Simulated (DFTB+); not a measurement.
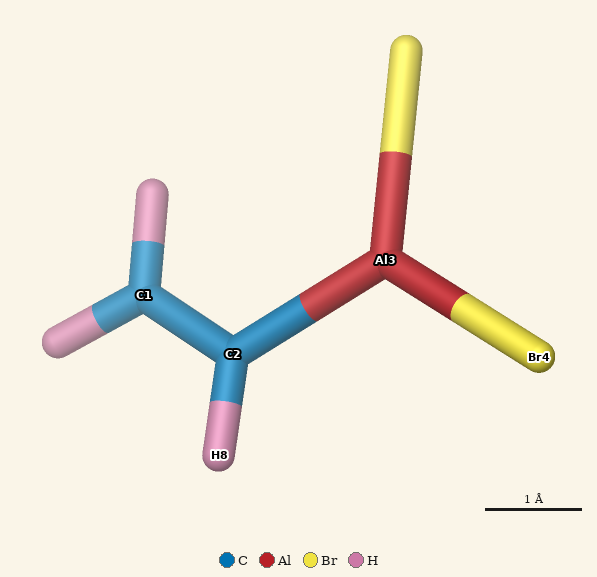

The structure as given in the input (stick view, seen at a tilt; atoms are numbered from 1 in the order of the input). Sticks mark near contacts. Bond lengths as drawn: Al–Br 2.26 Å, Al–C 1.97 Å, C–C 1.33 Å and C–H 1.08 to 1.09 Å.

## Geometry relaxation, with input and output: C2H3AlBr2 (part 1 of 2)

System: C2H3AlBr2.
Method: GFN2-xTB, R-SCC, dispersion built in (DFTB+ 25.1).

The geometry comes from this level: GFN2-xTB.

What the program printed:
```
|  DFTB+ development version (commit: a23bfb2)

Reading input file 'dftb_in.hsd'
Parser version: 14

--------------------------------------------------------------------------------

Processed input in HSD format written to 'dftb_pin.hsd'

Starting initialization...
--------------------------------------------------------------------------------
OpenMP threads:              1
Chosen random seed:          186013524
Current stacksize:           unlimited
Mode:                        Geometry optimisation relaxation
Self consistent charges:     Yes
SCC-tolerance:                 0.100000E-07
Max. scc iterations:                    100
Shell resolved Hubbard:      Yes
Spin polarisation:           No
Nr. of up electrons:            14.000000
Nr. of down electrons:          14.000000
Periodic boundaries:         No
Electronic solver:           Relatively robust
Mixer:                       Broyden mixer
Mixing parameter:                  0.200000
Nr. of chrg. vec. in memory:            100
Max. SCC-cycles:                        100
Max. nr. of geometry steps:             200
tblite library version:      0.3.0
-> parametrization:          GFN2-xTB
-> repulsion:                Yes
-> dispersion:               Yes
-> halogen bonding:          No
-> electrostatics:           Yes
   -> isotropic:             Yes
   -> anisotropic:           Yes
   -> third-order:           Yes
Electronic temperature:              0.950045E-03 H      0.258520E-01 eV
Initial charges:             Set automatically (system chrg:   0.000E+00)
Included shells:             C:  s, p
                            Al:  s, p, d
                            Br:  s, p, d
                             H:  s
Extra options:
                             Mulliken analysis
                             Force calculation
Force type                   original

--------------------------------------------------------------------------------

***  Geometry step: 0

 iSCC Total electronic   Diff electronic      SCC error
    1   -0.14972212E+02    0.00000000E+00    0.15878183E+01
    2   -0.15193166E+02   -0.14972212E+02    0.22289566E+01
    3   -0.15203873E+02   -0.22095448E+00    0.21988247E+01
    4   -0.15250733E+02   -0.10707042E-01    0.24068914E+00
    5   -0.15253643E+02   -0.46859810E-01    0.20724841E+00
    6   -0.15252843E+02   -0.29100780E-02    0.16232752E+00
    7   -0.15256301E+02    0.80029973E-03    0.74008052E-01
    8   -0.15254858E+02   -0.34582429E-02    0.10041881E+00
    9   -0.15257803E+02    0.14424398E-02    0.57779159E-01
   10   -0.15258331E+02   -0.29448592E-02    0.13473149E-01
   11   -0.15258152E+02   -0.52719379E-03    0.27329848E-01
   12   -0.15258443E+02    0.17895356E-03    0.15744690E-01
   13   -0.15258525E+02   -0.29162762E-03    0.36869428E-02
   14   -0.15258525E+02   -0.81885412E-04    0.79093895E-03
   15   -0.15258533E+02    0.37040106E-06    0.57391278E-03
   16   -0.15258531E+02   -0.86810406E-05    0.48078150E-03
   17   -0.15258536E+02    0.23534234E-05    0.41571120E-03
   18   -0.15258537E+02   -0.44892756E-05    0.20660444E-03
   19   -0.15258536E+02   -0.15229139E-05    0.89468856E-04
   20   -0.15258535E+02    0.88234443E-06    0.94188184E-04
   21   -0.15258535E+02    0.14727994E-05    0.25045319E-04
   22   -0.15258535E+02   -0.40585708E-06    0.17809779E-04
   23   -0.15258535E+02   -0.14557506E-06    0.37092314E-04
   24   -0.15258535E+02   -0.21397311E-06    0.13136506E-05
   25   -0.15258535E+02    0.74344673E-07    0.17035044E-05
   26   -0.15258535E+02   -0.14256383E-07    0.55781755E-06
   27   -0.15258535E+02    0.65284169E-08    0.92279715E-07
   28   -0.15258535E+02    0.10101786E-08    0.26025033E-07
   29   -0.15258535E+02    0.15070079E-09    0.70472086E-07
   30   -0.15258535E+02   -0.34738434E-10    0.19532303E-07
   31   -0.15258535E+02   -0.89210417E-10    0.12329326E-07
   32   -0.15258535E+02   -0.19994673E-10    0.56232943E-09

Total Energy:                      -15.1295183140 H         -411.6951 eV
Extrapolated to 0K:                -15.1295183140 H         -411.6951 eV
Total Mermin free energy:          -15.1295183140 H         -411.6951 eV
Force related energy:              -15.1295183140 H         -411.6951 eV

total energy  -1.5129518E+01 H       energy change -1.5129518E+01 H
gradient norm  8.7857942E-04 H/a0    max. gradient  5.8902630E-04 H/a0
step length    0.0000000E+00 a0      max. step      0.0000000E+00 a0

--------------------------------------------------------------------------------

***  Geometry step: 1

 iSCC Total electronic   Diff electronic      SCC error
    1   -0.15258540E+02    0.00000000E+00    0.45982382E-03
    2   -0.15258540E+02   -0.41067824E-05    0.29353666E-03
    3   -0.15258541E+02   -0.94494301E-06    0.15044168E-03
    4   -0.15258541E+02   -0.17786418E-06    0.11339916E-03
    5   -0.15258541E+02   -0.15120201E-06    0.36469148E-04
    6   -0.15258542E+02   -0.51471597E-06    0.29943904E-04
    7   -0.15258542E+02   -0.19130906E-06    0.21518236E-04
    8   -0.15258542E+02   -0.10254947E-06    0.67077997E-05
    9   -0.15258542E+02   -0.24234398E-06    0.53400959E-05
   10   -0.15258542E+02   -0.69359125E-07    0.43700793E-05
   11   -0.15258542E+02   -0.37281868E-07    0.25490413E-05
   12   -0.15258542E+02    0.24031987E-07    0.16785667E-05
   13   -0.15258542E+02    0.10889510E-07    0.50462299E-06
   14   -0.15258542E+02    0.14179557E-07    0.17744854E-06
   15   -0.15258542E+02    0.10675322E-07    0.11879124E-06
   16   -0.15258542E+02   -0.17238300E-09    0.56093634E-07
   17   -0.15258542E+02    0.76599882E-09    0.97818970E-08

Total Energy:                      -15.1295189845 H         -411.6952 eV
Extrapolated to 0K:                -15.1295189845 H         -411.6952 eV
Total Mermin free energy:          -15.1295189845 H         -411.6952 eV
Force related energy:              -15.1295189845 H         -411.6952 eV

total energy  -1.5129519E+01 H       energy change -6.7048477E-07 H
gradient norm  7.0390074E-04 H/a0    max. gradient  4.4401893E-04 H/a0
step length    8.7857942E-04 a0      max. step      5.8902630E-04 a0

--------------------------------------------------------------------------------

***  Geometry step: 2

 iSCC Total electronic   Diff electronic      SCC error
    1   -0.15258638E+02    0.00000000E+00    0.18772990E-02
    2   -0.15258642E+02   -0.96359723E-04    0.12557193E-02
    3   -0.15258644E+02   -0.40770931E-05    0.62893296E-03
    4   -0.15258644E+02   -0.13107760E-05    0.52511261E-03
    5   -0.15258646E+02   -0.77001661E-06    0.13862183E-03
    6   -0.15258646E+02   -0.13730285E-05    0.11544807E-03
    7   -0.15258647E+02   -0.53807373E-06    0.87230480E-04
    8   -0.15258648E+02   -0.34451094E-06    0.28166283E-04
    9   -0.15258648E+02   -0.90423507E-06    0.19594124E-04
   10   -0.15258648E+02   -0.38332536E-06    0.15579387E-04
   11   -0.15258648E+02   -0.29436105E-07    0.10269040E-04
   12   -0.15258648E+02    0.51295688E-07    0.80227333E-05
   13   -0.15258648E+02    0.16628841E-07    0.24798840E-05
   14   -0.15258648E+02    0.59930391E-07    0.54877361E-06
   15   -0.15258648E+02    0.55364119E-07    0.44738388E-06
   16   -0.15258648E+02    0.88820151E-09    0.22370870E-06
   17   -0.15258648E+02    0.13965877E-08    0.47605470E-07
   18   -0.15258648E+02   -0.27520386E-09    0.29971864E-07
   19   -0.15258648E+02   -0.74525275E-10    0.10499332E-07
   20   -0.15258648E+02   -0.20531665E-09    0.48719072E-08

Total Energy:                      -15.1295205566 H         -411.6952 eV
Extrapolated to 0K:                -15.1295205566 H         -411.6952 eV
Total Mermin free energy:          -15.1295205566 H         -411.6952 eV
Force related energy:              -15.1295205566 H         -411.6952 eV

total energy  -1.5129521E+01 H       energy change -1.5721566E-06 H
gradient norm  5.3150226E-04 H/a0    max. gradient  2.5400652E-04 H/a0
step length    3.8622254E-03 a0      max. step      2.5276979E-03 a0

--------------------------------------------------------------------------------

***  Geometry step: 3

 iSCC Total electronic   Diff electronic      SCC error
    1   -0.15258656E+02    0.00000000E+00    0.56699472E-03
    2   -0.15258657E+02   -0.84793428E-05    0.45787973E-03
    3   -0.15258657E+02   -0.59662969E-06    0.20895182E-03
    4   -0.15258657E+02   -0.32619532E-06    0.10870993E-03
    5   -0.15258657E+02   -0.11670050E-06    0.36073076E-04
    6   -0.15258657E+02    0.37034468E-07    0.12901147E-04
    7   -0.15258657E+02   -0.62292139E-07    0.98732957E-05
    8   -0.15258657E+02   -0.38754717E-07    0.54123813E-05
    9   -0.15258657E+02   -0.65861327E-07    0.36674220E-05
   10   -0.15258658E+02   -0.38657022E-07    0.12494648E-05
   11   -0.15258658E+02   -0.41584455E-07    0.50147974E-06
   12   -0.15258658E+02   -0.12112029E-07    0.20416562E-06
   13   -0.15258658E+02   -0.35387728E-08    0.17524243E-06
   14   -0.15258658E+02    0.33367265E-09    0.99670603E-07
   15   -0.15258658E+02    0.56528293E-09    0.54969761E-07
   16   -0.15258658E+02    0.89781516E-09    0.16952316E-07
   17   -0.15258658E+02    0.27872282E-09    0.11618550E-07
   18   -0.15258658E+02    0.20044055E-09    0.34265738E-08

Total Energy:                      -15.1295208662 H         -411.6952 eV
Extrapolated to 0K:                -15.1295208662 H         -411.6952 eV
Total Mermin free energy:          -15.1295208662 H         -411.6952 eV
Force related energy:              -15.1295208662 H         -411.6952 eV

total energy  -1.5129521E+01 H       energy change -3.0961173E-07 H
gradient norm  4.2385667E-04 H/a0    max. gradient  2.4806233E-04 H/a0
step length    1.2820970E-03 a0      max. step      8.0888355E-04 a0

--------------------------------------------------------------------------------

***  Geometry step: 4

 iSCC Total electronic   Diff electronic      SCC error
    1   -0.15258658E+02    0.00000000E+00    0.58488590E-03
    2   -0.15258658E+02   -0.46165116E-06    0.50608417E-03
    3   -0.15258658E+02   -0.46081935E-07    0.38053931E-03
    4   -0.15258658E+02   -0.17456340E-06    0.13949946E-03
    5   -0.15258658E+02   -0.17454246E-06    0.55365013E-04
    6   -0.15258658E+02    0.37021816E-06    0.30377109E-04
    7   -0.15258658E+02    0.16642751E-06    0.17373412E-04
    8   -0.15258658E+02    0.10369493E-06    0.14852234E-04
    9   -0.15258658E+02    0.39167034E-08    0.87270521E-05
   10   -0.15258658E+02    0.21919035E-08    0.26312499E-05
   11   -0.15258658E+02    0.87023780E-07    0.17589528E-05
   12   -0.15258658E+02   -0.48261342E-08    0.10238373E-05
   13   -0.15258658E+02   -0.11714080E-07    0.62466547E-06
   14   -0.15258658E+02   -0.85012566E-08    0.31594547E-06
   15   -0.15258658E+02   -0.61990235E-08    0.10402334E-06
   16   -0.15258658E+02   -0.42819739E-08    0.38781026E-07
   17   -0.15258658E+02   -0.15860468E-08    0.15474194E-07
   18   -0.15258658E+02   -0.11633716E-09    0.77240227E-08

Total Energy:                      -15.1295211345 H         -411.6952 eV
Extrapolated to 0K:                -15.1295211345 H         -411.6952 eV
Total Mermin free energy:          -15.1295211345 H         -411.6952 eV
Force related energy:              -15.1295211345 H         -411.6952 eV

total energy  -1.5129521E+01 H       energy change -2.6830471E-07 H
gradient norm  2.2103807E-04 H/a0    max. gradient  1.1874599E-04 H/a0
step length    1.5861523E-03 a0      max. step      8.0936747E-04 a0

--------------------------------------------------------------------------------

***  Geometry step: 5
```

Time and hardware: the DFTB+ run behind this (8 atoms in its input) took 0.1 s (wall time) on one thread of Intel Xeon 6975P-C (Granite Rapids). Launch command: `dftb+ > dftb.out`. The host was shared with other jobs.
